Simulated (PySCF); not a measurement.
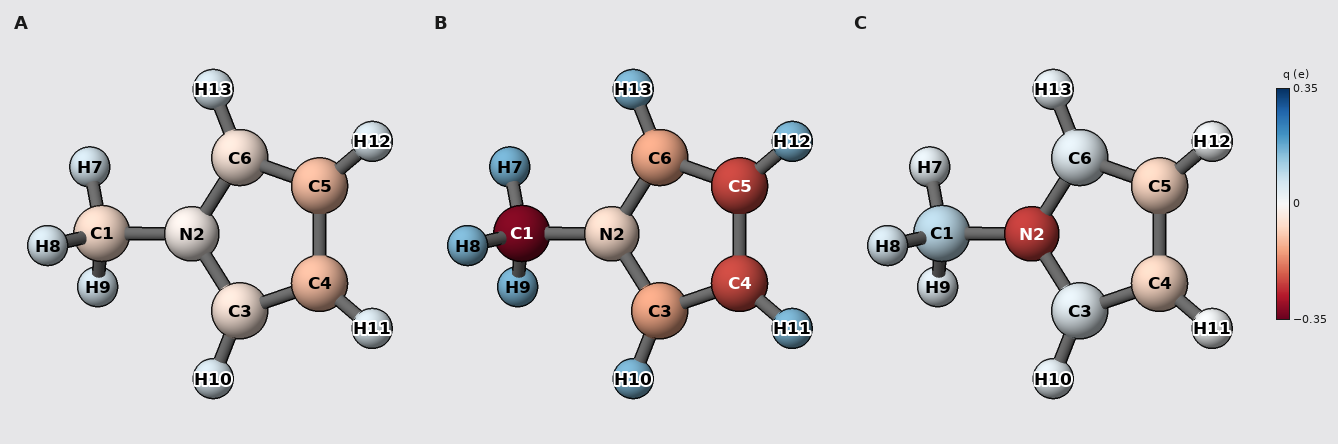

Atomic charges of one calculation by 3 schemes, on one colour scale. The geometry was computed by an optimisation with PBE0-D3(BJ)/def2-TZVP. No frequency run is at hand to confirm it as a minimum. Method: PBE0/pcSseg-2 (PySCF 2.14.0).

Question: The schemes are Hirshfeld, IAO, Mulliken. Which panel shows which?

Answer: A Hirshfeld, B IAO, C Mulliken.

List the charges (e), one line for each set of equivalent atoms. Atoms whose distances differ by more than 0.02 Å in this geometry are listed apart.

```
atom  Hirshfeld    IAO  Mulliken
  C1      −0.06  −0.32      0.09
  N2      −0.02  −0.06     −0.24
  C3      −0.04  −0.13      0.03
  C4      −0.10  −0.23     −0.07
  C5      −0.11  −0.23     −0.07
  C6      −0.04  −0.13      0.04
  H7       0.06   0.16      0.03
  H8       0.05   0.15      0.06
  H9       0.06   0.16      0.04
 H10       0.05   0.16      0.04
 H11       0.05   0.16      0.01
 H12       0.05   0.16      0.01
 H13       0.05   0.16      0.03
```

Time and hardware: the PBE0/pcSseg-2 NMR shielding run behind this (13 atoms in its input) needed 37 s on one thread of Arm Neoverse V2, with a peak memory of 1.2 GiB. The host was shared with other jobs, which can slow a run.
